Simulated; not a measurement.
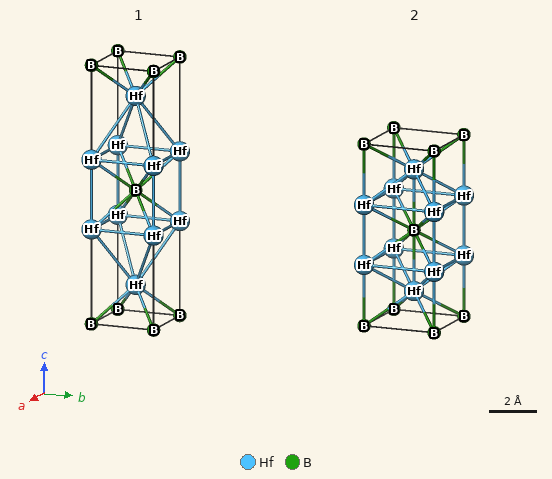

Two geometries of crystalline Hf2B (built on the MoSi2 (C11b)_139 type) (coarse preliminary run), drawn at one scale. One is the start of a relaxation, the other its converged end. The picture is a ball-and-stick view of the conventional cell (2 times the calculation's cell), seen slightly off an axis. Lengths and directions refer to the drawn axes.

Theory: DFT PBE, scalar-relativistic, plane waves, PAW. (plane-wave cutoff 420 eV; k-point mesh 8 × 8 × 8; occupations gaussian; smearing width 0.1 eV; no spin polarisation; cell and atoms relaxed; force threshold 0.04 eV/Å; at most 70 steps)

Question: Which geometry has the lower energy?

Answer: Structure 1 is the relaxed one. Case: MoSi2 (C11b) type (I4/mmm, No. 139). The energy falls by 371 meV per atom in 16 accepted moves (21 points after the start). Largest force component: 3.5 eV/Å at the start, 0.0071 eV/Å at the end. The pressure goes from 15.83 to 0.07 GPa. The line search rejected the trial steps at points 12, 17, 19 of the run, counted from 0. At 2 points the geometry stayed and the basis and grid were re-selected for the new cell (energy shift of 19.7 meV per atom at most each time). The largest moves relative to the cell, 0.35 Å, are those of Hf atoms. B stays in place. The drawn cell changes as follows: a = b 3.298 → 2.919 Å (−11.5 %), c 8.090 → 11.517 Å (+42.4 %); the volume changes by +11.6 %. Near-neighbour distances that change, for instance: B–Hf 2.710 → 4.206 Å, Hf–Hf 2.707 → 3.361 Å, Hf–Hf 2.670 → 3.106 Å, Hf–Hf 3.298 → 2.919 Å. The space group stays I4/mmm (No. 139).

Time and hardware: the PBE cell relaxation behind this (3 atoms in its input) needed 4 min (wall time) on one thread (processor not recorded). The command was `dft run input.yaml --threads 1 --pin off --max-ram 2560MiB --backend cpu --events-out ev --progress --plain --runs-dir out`. The program was a development build.
